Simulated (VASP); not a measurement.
# States at the surface and inside: Sc(0001)

A slab of 8 layers with Sc(0001) faces, relaxed. A PBEsol calculation by VASP (a plane-wave cutoff of 320 eV and 12 × 12 × 1 k-points). The curves give the density of states an atom of a layer. Energies come in steps of 0.2 eV.

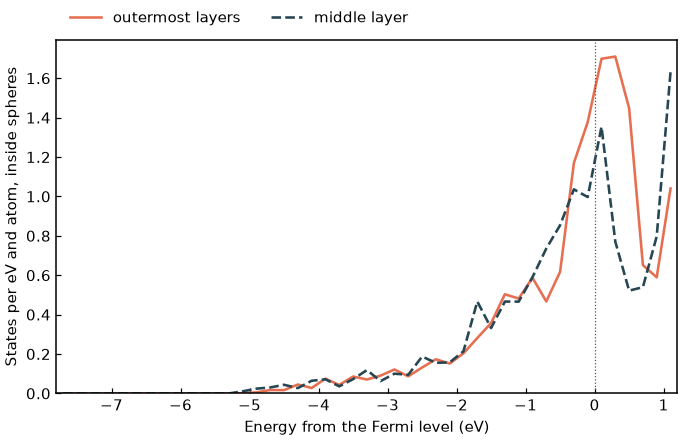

On average between 0 and 1 eV the outermost layers have 1.2 states per eV and atom, the middle layer 0.80.

Run time: 75 s on 4 MPI ranks of Intel Xeon Platinum 8259CL at 2.50GHz (Skylake/Cascade Lake), shared host (VASP, SCF, PBEsol, Sc, 8 atoms, k-mesh 12×12×1, cutoff 320 eV).
